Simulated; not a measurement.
# TiNbC2: from a guess to a relaxed structure, part 2 of 2

The task: take a trial cell of TiNbC2 to zero force and stress.

DFT PBE, scalar-relativistic, plane waves, PAW. Earlier steps stand in the parts before.

### 4 Spin check on a coarse mesh

Contents of input.yaml:

```yaml
crystal:
  lattice:
    - [3.8100237209, 0.0, 0.0]
    - [-1.9050118605, 3.2995773313, 0.0]
    - [0.0, 0.0, 5.0388719616]
  atoms:
    - { symbol: Ti, position: [0.0, 0.0, 0.0], spin: 1.0 }
    - { symbol: Nb, position: [0.0, 0.0, 0.5], spin: 1.0 }
    - { symbol: C, position: [0.3333333333, 0.6666666667, 0.5] }
    - { symbol: C, position: [0.6666666667, 0.3333333333, 0.5] }
basis:
  ecutwfc: 420
kpoints:
  mp_grid: { grid: [6, 6, 4] }
hamiltonian:
  xc: pbe
scf:
  occupations: { method: gaussian, width: 0.1 }
  lower_state_search: "off"
output:
  forces: true
  stress: true
  eigenvalues: true
  populations: true
magnetization:
  spin_polarized: true
```

Launch:

```console
dft run input.yaml --threads 1 --pin off --max-ram 2560MiB --backend cpu --events-out ev --progress --plain --runs-dir out
```

Standard output (excerpt; [...] marks lines left out):

```text
[...]
SCF converged after 21 iterations
Magnetization: 0.9632 μB (16.9816 up, 16.0184 down)
Absolute magnetization: 1.1578 μB (∫|ρ↑−ρ↓|, with the PAW one-centre terms)
Spin contamination: 0.0344 ħ² per cell (⟨S²⟩ above its minimum at these occupations)
[...]
       -0.000000       0.116531       0.000000
        0.000000       0.000000       1.725490
  P = ⅓ Tr σ = 0.6529 GPa (6.529 kbar)
--- Band table (eV; the first three rows and the last of 42) ---
[... band rows left out ...]
[...]
--- Löwdin populations: 4 sites ---
  site symbol       q [e]    m [muB]
     0     Ti     11.4026     1.0456
     1     Nb     12.7558    -0.0646
     2      C      4.3545    -0.0249
     3      C      4.3545    -0.0249
  spilling = 0.004022 (of n_electrons = 33.000000)
```

Wall time 11 s (1 thread of Intel Xeon Platinum 8259CL at 2.50GHz (Skylake/Cascade Lake), shared host); peak memory 0.42 GiB.

Site by site:

```
atom  moment in the atom's sphere (μB)  Löwdin electrons
 Ti1                              0.70             11.40
 Nb2                             -0.03             12.76
  C3                             -0.02              4.35
  C4                             -0.02              4.35
```

The same cell is solved with trial moments on Nb and Ti. The largest site moment that stays is 0.70 μB and the cell's total 0.96 μB. The workflow keeps spin only above 0.25 μB on a site, so spin is kept from here on.

### 5 Relaxation on the finer mesh

The end of the coarse run is made exact in the group found at a tolerance of 0.06 Å and reduced to its primitive cell.

Contents of input.yaml:

```yaml
crystal:
  lattice:
    - [3.8100237209, 0.0, 0.0]
    - [-1.9050118605, 3.2995773313, 0.0]
    - [0.0, 0.0, 5.0388719616]
  atoms:
    - { symbol: Ti, position: [0.0, 0.0, 0.0], spin: 0.77 }
    - { symbol: Nb, position: [0.0, 0.0, 0.5] }
    - { symbol: C, position: [0.3333333333, 0.6666666667, 0.5] }
    - { symbol: C, position: [0.6666666667, 0.3333333333, 0.5] }
basis:
  ecutwfc: 420
kpoints:
  mp_grid: { grid: [12, 12, 10] }
hamiltonian:
  xc: pbe
scf:
  occupations: { method: gaussian, width: 0.1 }
output:
  forces: true
  stress: true
  eigenvalues: true
  populations: true
  write_density: true
  write_potential: true
  elf: true
  volumetric_format: npy
magnetization:
  spin_polarized: true
relax:
  adjacent_minimum: "off"
  f_tol: 0.01
  max_steps: 80
  cell: { stress_tol: 0.05 }
```

Launch:

```console
dft run input.yaml --threads 1 --pin off --max-ram 2560MiB --backend cpu --events-out ev --progress --plain --runs-dir out
```

Standard output:

```text
Warning: RAYON_NUM_THREADS=1 ignored (pool sized by the plan → 1); use --threads N
Engine: dft, x86_64-unknown-linux-gnu
Pseudopotentials: kind: paw
Pseudopotential: Ti, paw, valence charge 12, recommended cutoff 420 eV (normal), Ti.paw
Pseudopotential: Nb, paw, valence charge 13, recommended cutoff 420 eV (normal), Nb.paw
Pseudopotential: C, paw, valence charge 4, recommended cutoff 420 eV (normal), C.paw
Functional definition: PBE
  parameter kappa = 0.804
  parameter beta = 0.06672455060314922
  exchange = pbe_x(kappa = kappa, mu = beta*pi^2/3)
  correlation = pbe_c(beta = beta)
Crystal: 4 atoms, lattice volume = 63.346 Å³
Basis set: ecut = 420 eV, 1241 PW (Γ), exchange–correlation on 54×54×72 points (8 copies of the dense FFT grid, shifted against one another)
Bands: 21, of which v1, the nominal top of the filled ones, is band 17 counted from 1 (16 counted from 0)
Symmetry: 24 space group operations
Space group: P6/mmm (ITA 191), of the structure as read, at distance tolerance 4.0e-5 Å
Magnetic group: BNS 191.233 (UNI 1463), of the structure as read, at distance tolerance 4.0e-5 Å
k-points: 114 of 1440
Non-local potential: Ti, projectors of the file, l = 0: 3, l = 1: 2, l = 2: 3, l = 3: 1
Non-local potential: Nb, projectors of the file, l = 0: 3, l = 1: 2, l = 2: 2, l = 3: 1
Non-local potential: C, projectors of the file, l = 0: 2, l = 1: 2, l = 2: 1
PAW form: soft (Blöchl's): semilocal exchange-correlation on the pseudo side does not see the compensation charge
PAW one-centre angular grid: Ti, 590 points (default); XC on 64 Gauss nodes
PAW one-centre angular grid: Nb, 590 points (default); XC on 64 Gauss nodes
PAW one-centre angular grid: C, 110 points (default); XC on 64 Gauss nodes
Initial density: superposition of atomic densities (chi_scale 0.1, normalization cell, long waves kept (reshape's long-wave potential 0.04 eV rms))
Starting moments: Σ|m| = 0.77 μB on 1 of 4 sites
Initial wavefunctions: pseudopotential atomic-orbital guess
Functional: x = pbe(κ = 0.804, μ = 0.2195149727645171), c = pbe(β = 0.06672455060314922)
SCF iter   1: F=—  HF=-7545.296884 eV  |F-HF|=—  |Δ(HF+E_count)|=         —  Δρ=3.10e-2 (↑2.94e-2 ↓3.10e-2)  dr2=2.92e0  dr2_m=4.74e-3  M=0.708 μB ∫|m|=0.773 μB  β_m=0.30  ethr=3.10e-3  ⟨swp⟩=4.2  Hψ=19754  notcnv=0
Mixer restart at iter 1: flushing history
preconditioner: auto → Kerker (q_TF=auto, 2.447 Å⁻¹)  [metal: Δε(μ)=0.001 eV  Ē_g=5.307 eV  σ=0.100 eV  W_gap=0.00  n_scr=20 (ndim 8)  ℏωp=19.2 eV  f_vac=0.000  D(μ)=5.35/eV (n_scr^D=60)]
spin=Collinear: Kerker preconditioning applied to the charge; magnetization (m = ρ↑ − ρ↓) channel mixes plain (no charge-response kernel on spin).
SCF iter   2: F=—  HF=-7545.206084 eV  |F-HF|=—  |Δ(HF+E_count)|=   9.08e-2  Δρ=2.04e-2 (↑1.86e-2 ↓2.04e-2)  dr2=9.92e-1  dr2_m=3.29e-3  M=0.698 μB ∫|m|=0.778 μB  β_m=0.48  ethr=3.10e-3  ⟨swp⟩=2.0  Hψ=7527  notcnv=0  defer=32
SCF iter   3: F=—  HF=-7545.365578 eV  |F-HF|=—  |Δ(HF+E_count)|=   1.59e-1  Δρ=9.04e-3 (↑8.06e-3 ↓9.04e-3)  dr2=2.17e-1  dr2_m=1.35e-3  M=0.680 μB ∫|m|=0.796 μB  β_m=0.69  ethr=3.01e-3  ⟨swp⟩=2.1  Hψ=6711  notcnv=0  defer=32
SCF iter   4: F=—  HF=-7545.341898 eV  |F-HF|=—  |Δ(HF+E_count)|=         —  Δρ=1.97e-3 (↑1.91e-3 ↓1.97e-3)  dr2=1.19e-2  dr2_m=1.35e-4  M=0.677 μB ∫|m|=0.820 μB  β_m=0.69  ethr=6.57e-4  ⟨swp⟩=2.2  Hψ=7553  notcnv=0  defer=31
Mixer restart at iter 4: flushing history
SCF iter   5: F=—  HF=-7545.340311 eV  |F-HF|=—  |Δ(HF+E_count)|=   1.59e-3  Δρ=1.56e-3 (↑1.56e-3 ↓1.25e-3)  dr2=7.22e-3  dr2_m=1.03e-4  M=0.683 μB ∫|m|=0.825 μB  β_m=0.69  ethr=3.60e-5  ⟨swp⟩=2.1  Hψ=9822  notcnv=0  defer=20
SCF iter   6: F=—  HF=-7545.342771 eV  |F-HF|=—  |Δ(HF+E_count)|=   2.46e-3  Δρ=8.08e-4 (↑8.08e-4 ↓7.24e-4)  dr2=1.77e-3  dr2_m=1.06e-4  M=0.696 μB ∫|m|=0.838 μB  β_m=0.84  ethr=2.19e-5  ⟨swp⟩=2.1  Hψ=6819  notcnv=0  defer=19
SCF iter   7: F=—  HF=-7545.343341 eV  |F-HF|=—  |Δ(HF+E_count)|=   5.70e-4  Δρ=9.84e-4 (↑9.84e-4 ↓4.73e-4)  dr2=6.75e-4  dr2_m=2.39e-4  M=0.730 μB ∫|m|=0.878 μB  β_m=0.92  ethr=5.37e-6  ⟨swp⟩=2.0  Hψ=6631  notcnv=0  defer=18
SCF iter   8: F=—  HF=-7545.343669 eV  |F-HF|=—  |Δ(HF+E_count)|=   3.28e-4  Δρ=7.75e-4 (↑7.75e-4 ↓6.29e-4)  dr2=1.58e-4  dr2_m=2.65e-4  M=0.755 μB ∫|m|=0.908 μB  β_m=0.94  ethr=2.05e-6  ⟨swp⟩=2.0  Hψ=6758  notcnv=0  defer=17
SCF iter   9: F=—  HF=-7545.343944 eV  |F-HF|=—  |Δ(HF+E_count)|=   2.74e-4  Δρ=6.69e-4 (↑6.69e-4 ↓5.12e-4)  dr2=3.68e-5  dr2_m=1.98e-4  M=0.788 μB ∫|m|=0.952 μB  β_m=0.17  ethr=4.79e-7  ⟨swp⟩=2.2  Hψ=7542  notcnv=0  defer=17
SCF iter  10: F=—  HF=-7545.344112 eV  |F-HF|=—  |Δ(HF+E_count)|=   1.68e-4  Δρ=4.40e-4 (↑3.52e-4 ↓4.40e-4)  dr2=4.14e-5  dr2_m=8.74e-5  M=0.813 μB ∫|m|=0.988 μB  β_m=0.67  ethr=1.12e-7  ⟨swp⟩=2.2  Hψ=8732  notcnv=0  defer=17
SCF iter  11: F=—  HF=-7545.344256 eV  |F-HF|=—  |Δ(HF+E_count)|=   1.44e-4  Δρ=1.15e-4 (↑1.07e-4 ↓1.15e-4)  dr2=3.39e-6  dr2_m=6.69e-6  M=0.869 μB ∫|m|=1.070 μB  β_m=0.85  ethr=1.12e-7  ⟨swp⟩=3.0  Hψ=9412  notcnv=0  defer=17
SCF iter  12: F=—  HF=-7545.344256 eV  |F-HF|=—  |Δ(HF+E_count)|=   9.46e-8  Δρ=6.80e-5 (↑6.80e-5 ↓3.54e-5)  dr2=1.55e-6  dr2_m=1.48e-6  M=0.860 μB ∫|m|=1.058 μB  β_m=0.93  ethr=1.03e-8  ⟨swp⟩=2.2  Hψ=8748  notcnv=0  defer=17
SCF iter  13: F=—  HF=-7545.344258 eV  |F-HF|=—  |Δ(HF+E_count)|=   2.47e-6  Δρ=3.40e-5 (↑2.80e-5 ↓3.40e-5)  dr2=2.99e-7  dr2_m=5.41e-7  M=0.866 μB ∫|m|=1.068 μB  β_m=0.96  ethr=4.69e-9  ⟨swp⟩=2.4  Hψ=8846  notcnv=0  defer=17
SCF iter  14: F=—  HF=-7545.344259 eV  |F-HF|=—  |Δ(HF+E_count)|=   2.98e-7  Δρ=7.31e-6 (↑7.31e-6 ↓5.22e-6)  dr2=8.74e-9  dr2_m=2.18e-8  M=0.864 μB ∫|m|=1.066 μB  β_m=0.98  ethr=9.07e-10  ⟨swp⟩=2.0  Hψ=8642  notcnv=0  defer=17
SCF iter  15: F=—  HF=-7545.344259 eV  |F-HF|=—  |Δ(HF+E_count)|=   2.65e-9  Δρ=1.22e-6 (↑1.22e-6 ↓9.51e-7)  dr2=4.04e-10  dr2_m=5.82e-10  M=0.864 μB ∫|m|=1.066 μB  β_m=0.99  ethr=2.65e-11  ⟨swp⟩=2.0  Hψ=8380  notcnv=0  defer=17
SCF iter  16: F=-7545.344259 eV  HF=-7545.344259 eV  |F-HF|=1.42e-10  |Δ(HF+E_count)|=  9.53e-10  Δρ=4.71e-7 (↑4.71e-7 ↓2.51e-7)  dr2=2.08e-10  dr2_m=5.12e-11  M=0.864 μB ∫|m|=1.066 μB  ethr=1.22e-12  ⟨swp⟩=4.5  Hψ=23628  notcnv=0
the search or the solves at the SCF's close seem to have found levels that the self-consistency loop had missed (the run counts 4). By its estimate they hold under 1e-12 electrons; where the run keeps them, the occupations were computed again with them
SCF 1 converged in 16 iterations: F = -7545.344259 eV  dr2 = 2.08e-10
relax step   1: F+E_penalty+E_count = -7545.34425875 eV  Δ(F+E_penalty+E_count) = +0.000e0 eV  max|allowed force component| = 2.961e-16 eV/Å  Δτ_max = 0.0000 Å  P = +2.052 GPa  Ω = 63.346 Å³  (16 SCF iters, dr2 threshold 1.00e-7 eV, accepted)
[... from here on, the SCF cycles and remarks between the steps are left out ...]
relax step   2: F+E_penalty+E_count = -7545.36209905 eV  Δ(F+E_penalty+E_count) = -1.784e-2 eV  max|allowed force component| = 6.846e-16 eV/Å  Δτ_max = 0.0000 Å  P = +0.013 GPa  Ω = 64.835 Å³  energy of the carried Pulay correction = -1.397e-3 eV  (11 SCF iters, dr2 threshold 4.00e-7 eV, accepted)
relax step   3: F+E_penalty+E_count = -7545.36910601 eV  Δ(F+E_penalty+E_count) = -7.007e-3 eV  max|allowed force component| = 7.031e-16 eV/Å  Δτ_max = 0.0000 Å  P = -0.158 GPa  Ω = 65.464 Å³  energy of the carried Pulay correction = -1.950e-3 eV  (14 SCF iters, dr2 threshold 4.00e-7 eV, accepted)
relax step   4: F+E_penalty+E_count = -7545.36433526 eV  Δ(F+E_penalty+E_count) = +4.771e-3 eV  max|allowed force component| = 9.992e-16 eV/Å  Δτ_max = 0.0000 Å  P = -0.332 GPa  Ω = 67.333 Å³  energy of the carried Pulay correction = -3.518e-3 eV  (10 SCF iters, dr2 threshold 4.00e-7 eV, rejected (line search))
relax step   5: F+E_penalty+E_count = -7545.37513302 eV  Δ(F+E_penalty+E_count) = -6.027e-3 eV  max|allowed force component| = 2.961e-16 eV/Å  Δτ_max = 0.0000 Å  P = -0.042 GPa  Ω = 66.143 Å³  energy of the carried Pulay correction = -2.515e-3 eV  (16 SCF iters, accepted)
relax step   6: F+E_penalty+E_count = -7545.37513992 eV  Δ(F+E_penalty+E_count) = -6.902e-6 eV  max|allowed force component| = 1.036e-15 eV/Å  Δτ_max = 0.0000 Å  P = -0.001 GPa  Ω = 66.172 Å³  energy of the carried Pulay correction = -2.536e-3 eV  (9 SCF iters, dr2 threshold 2.25e-8 eV, accepted)
relax step   7: F+E_penalty+E_count = -7545.37910260 eV  Δ(F+E_penalty+E_count) = -3.963e-3 eV  max|allowed force component| = 1.332e-15 eV/Å  Δτ_max = 0.0000 Å  P = +0.073 GPa  Ω = 66.172 Å³  stress off target by 1.57e-1 GPa  SCF on the basis re-selected at this cell (its energy is not comparable with the rows above)  (12 SCF iters)
relax step   8: F+E_penalty+E_count = -7545.37905032 eV  Δ(F+E_penalty+E_count) = +5.228e-5 eV  max|allowed force component| = 7.031e-16 eV/Å  Δτ_max = 0.0000 Å  P = -0.019 GPa  Ω = 66.300 Å³  energy of the carried Pulay correction = -1.150e-4 eV  (9 SCF iters, dr2 threshold 6.18e-8 eV, accepted)
relax step   9: F+E_penalty+E_count = -7545.37917139 eV  Δ(F+E_penalty+E_count) = -1.211e-4 eV  max|allowed force component| = 5.551e-16 eV/Å  Δτ_max = 0.0000 Å  P = -0.019 GPa  Ω = 66.300 Å³  stress off target by 2.46e-2 GPa  SCF on the basis re-selected at this cell (its energy is not comparable with the rows above)  (8 SCF iters)
basis re-selected at this cell: Δ(F+E_penalty+E_count) = -1.211e-4 eV, ΔP = +0.001 GPa vs the last step (what re-selecting the basis moved, of the pressure what is left beyond the Pulay correction that the steps carried, after the strain that the cell walked since its last selection, with what the two solves' SCF thresholds leave and, on support functions, any second-order correction that the steps lacked; it is no measure of the basis error at this ecutwfc). This SCF's stress stands 2.46e-2 GPa from its target on what of the cell is left free (relax.cell.stress_tol is 5.00e-2 GPa) and its largest allowed force component is 5.55e-16 eV/Å (relax.f_tol is 1.00e-2 eV/Å): within both
SCF converged after 8 iterations
Magnetization: 1.5800 μB (17.2900 up, 15.7100 down)
Absolute magnetization: 1.9698 μB (∫|ρ↑−ρ↓|, with the PAW one-centre terms)
Spin contamination: 0.1377 ħ² per cell (⟨S²⟩ above its minimum at these occupations)
Per-site moments (μB) at R_I (Å): [(1.18779622512196, 1.0951537392648467), (-0.011935109370628198, 0.9043061671056496), (-0.06442027793047407, 0.9043061671056498), (-0.064420277930474, 0.9043061671056496)]
Free energy (F): -7545.379171 eV
Harris-Foulkes:  -7545.379171 eV  (|F-HF|=6.37e-12)
Internal energy: -7545.355731 eV  (E = F + TS)
E sigma→0 (E₀):  -7545.367451 eV
Entropy (-TS):   -0.023440 eV (-5.860 meV/atom)
Fermi energy:    9.839843 eV
--- Per-component energies (eV) ---
  E_band       = -351.088262
  E_kinetic    = 831.483432
  E_local      = -2415.489575  (includes V_loc(G=0)·N_el)
  E_nonlocal   = 188.118556
  E_hartree    = 891.662851
  E_xc         = -364.102074
  E_vxc        = -447.261189  (∫ρ·V_xc dr)
  E_paw        = -4318.710723  (= ΣΔE_a)
  E_vpaw       = -291.265345  (= ΣTr[D̂ρ^β])
  E_aug_tail   = 0.000133  (compensation charges beyond the density's cutoff)
  E_ewald      = -2358.318331
  E_smearing   = -0.023440  (= −TS)
  E_closure    = -0.000000  (closes the sum)
  Σ components = -7545.379171   (vs F -7545.379171, Δ=0.00e0)
--- Forces (eV/Å), atoms counted from 1 ---
  atom   1  Ti     0.00000000    -0.00000000     0.00000000
  atom   2  Nb    -0.00000000    -0.00000000     0.00000000
  atom   3  C      0.00000000     0.00000000    -0.00000000
  atom   4  C     -0.00000000    -0.00000000     0.00000000
  max |Σ_I F_I| component: 1.48e-16 eV/Å
--- Stress (GPa, compression-positive) ---
       -0.024639      -0.000000      -0.000000
       -0.000000      -0.024639       0.000000
       -0.000000       0.000000      -0.006886
  P = ⅓ Tr σ = -0.0187 GPa (-0.187 kbar)
--- Band table (eV; the first three rows and the last of 228) ---
  k-point 0 ↑: bands = ["-47.9574", "-44.4261", "-24.3028", "-24.3028", "-24.1890", "-20.6101", "-20.5772", "-20.5772", "-3.1080", "4.0369", "4.0369", "4.5944", "6.2244", "6.3249", "8.1973", "9.2419", "9.2419", "9.8557", "9.8557", "12.1005", "12.6770"]
  k-point 1 ↑: bands = ["-47.9573", "-44.4264", "-24.3028", "-24.3028", "-24.1817", "-20.6207", "-20.5774", "-20.5774", "-3.1040", "4.0386", "4.0386", "4.5953", "5.7926", "6.8277", "8.2814", "9.2963", "9.2963", "9.8479", "9.8479", "12.0901", "12.4324"]
  k-point 2 ↑: bands = ["-47.9570", "-44.4271", "-24.3026", "-24.3026", "-24.1625", "-20.6486", "-20.5778", "-20.5778", "-3.0937", "4.0429", "4.0429", "4.5978", "5.3957", "7.4481", "8.5028", "9.4566", "9.4566", "9.8277", "9.8277", "12.0582", "12.0582"]
  k-point 113 ↓: bands = ["-46.7668", "-44.4293", "-23.0799", "-23.0799", "-23.0206", "-20.7219", "-20.7190", "-20.7190", "-0.1030", "-0.1030", "4.3433", "6.6514", "6.6514", "9.0596", "9.0596", "10.2567", "10.8323", "10.9553", "10.9553", "11.2954", "11.2954"]
--- Relaxed structure (7 steps of the walk, 6 accepted, 2 SCFs on fresh bases) ---
  F+E_penalty+E_count = -7545.37917139 eV   max|allowed force component| = 5.551e-16 eV/Å   (the final SCF, on the basis selected at the relaxed cell)
  cell:  # Å, volume = 66.3004 Å³
    - [3.7971011564238952, 2.8769566480373754e-11, 0.0]
    - [-1.898550578236863, 3.2883860621879784, 0.0]
    - [0.0, 0.0, 5.309836311587136]
  atoms:
    - { symbol: Ti, position: [1.2683987988979918e-35, -2.8424481841378225e-34, 0.0] }
    - { symbol: Nb, position: [-4.810450605604967e-35, 6.59691182846633e-35, 0.49999999999999994] }
    - { symbol: C, position: [0.33333333333333337, 0.6666666666666667, 0.49999999999999994] }
    - { symbol: C, position: [0.6666666666666667, 0.33333333333333326, 0.49999999999999994] }
--- Löwdin populations: 4 sites ---
  site symbol       q [e]    m [muB]
     0     Ti     11.3862     1.7373
     1     Nb     12.7723    -0.0286
     2      C      4.3484    -0.0932
     3      C      4.3484    -0.0932
  spilling = 0.004385 (of n_electrons = 33.000000)
```

Wall time 5.4 min (1 thread of Intel Xeon Platinum 8259CL at 2.50GHz (Skylake/Cascade Lake), shared host); peak memory 0.62 GiB.

Relaxation path:

```
step  energy from step 1 (eV/cell)  largest force component (eV/Å)  pressure (GPa)  volume (Å³)
   1                        0.0000                          0.0000            2.05        63.35
   2                       -0.0178                          0.0000            0.01        64.83
   3                       -0.0248                          0.0000           -0.16        65.46
   4                       -0.0201                          0.0000           -0.33        67.33
   5                       -0.0309                          0.0000           -0.04        66.14
   6                       -0.0309                          0.0000            0.00        66.17
   7                       -0.0348                          0.0000            0.07        66.17
   8                       -0.0348                          0.0000           -0.02        66.30
   9                       -0.0349                          0.0000           -0.02        66.30
```

Step 1 is the start. Steps 7, 9 each repeat the geometry before them on a plane-wave basis chosen anew, so the energy can jump there without any move. Step 4 was tried and not accepted.

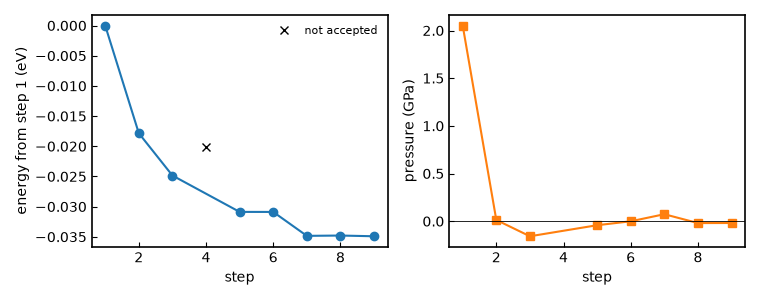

Energy and pressure along the relaxation.

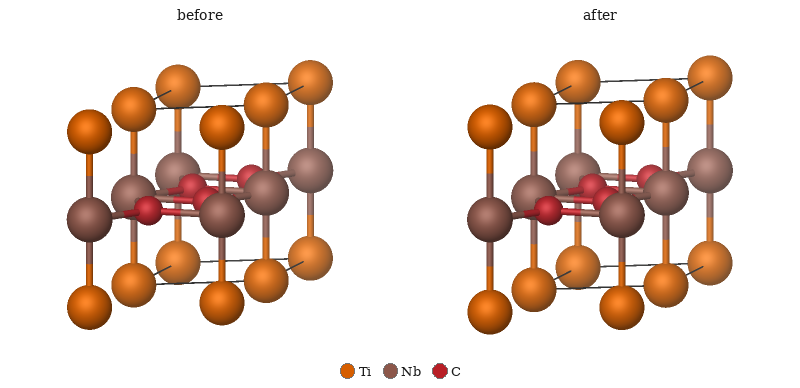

The structure before (left) and after (right) the relaxation, drawn at the same scale.

|  | before | after | change |
| --- | --- | --- | --- |
| a (Å) | 3.810 | 3.797 | -0.3 % |
| b (Å) | 3.810 | 3.797 | -0.3 % |
| c (Å) | 5.039 | 5.310 | +5.4 % |
| volume (Å³/atom) | 15.84 | 16.58 | +4.7 % |
| shortest distance (Å) | 2.200 | 2.192 | -0.3 % |
| space group (0.01 Å) | P6/mmm | P6/mmm | same |

Forces and stress were held to the start's 24 operations: a distortion of lower symmetry was not tested.

By site:

```csv
atom,moment in the atom's sphere (μB),Löwdin electrons
Ti1,1.19,11.39
Nb2,-0.01,12.77
C3,-0.06,4.35
C4,-0.06,4.35
```

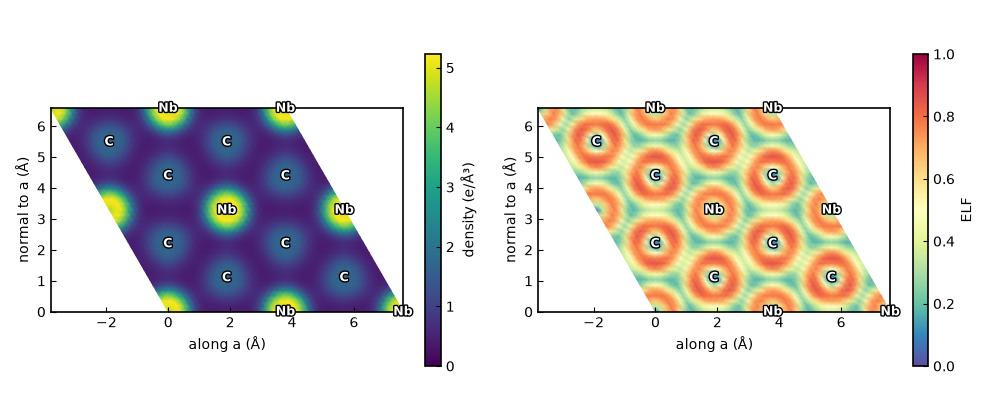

Density (left) and ELF (right) in a lattice plane of the grid's cell (edges 3.80 and 3.80 Å, at 0.500 of the third edge), which holds Nb and C. Only atoms in the plane are labelled. Both are smooth fields of the valence electrons: close to the nuclei they are not physical.

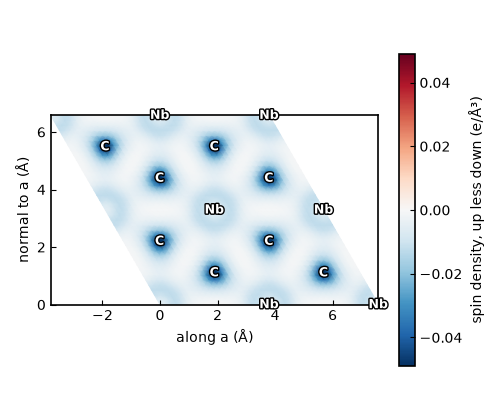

Spin density in a lattice plane of the grid's cell (edges 3.80 and 3.80 Å, at 0.500 of the third edge), which holds Nb and C.

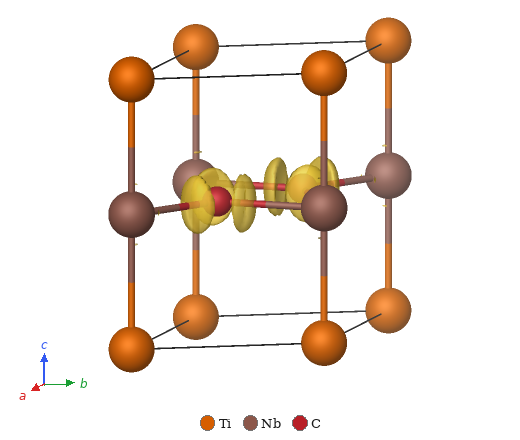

Surface of ELF = 0.79, drawn in one cell.

Outside the cores ELF peaks at 0.85 in the shell around C, 0.6 Å from C.

### 6 Summary of results

This closing draws on all 2 parts. Changes of volume or cell count from the first structure of part 1.

| quantity | value |
| --- | --- |
| symmetry at the end (tolerance 0.05 Å) | space group P6/mmm (No. 191) |
| conventional cell | a = 3.797 Å, b = 3.797 Å, c = 5.310 Å, α = 90.00°, β = 90.00°, γ = 120.00° |
| volume | 16.58 Å³/atom |
| energy over the elements | +2.12 eV/atom |
| gap on the mesh | none (metal) |
| total moment | 1.58 μB/cell |

What this shows: The space group P6/mmm (No. 191) is kept, and the volume per atom grows by 13.3 % from the first guess. With a positive formation energy it can't be a ground state. No finished test with a distortion of lower symmetry is shown, so the end may be a saddle point. Other magnetic orders were not searched.
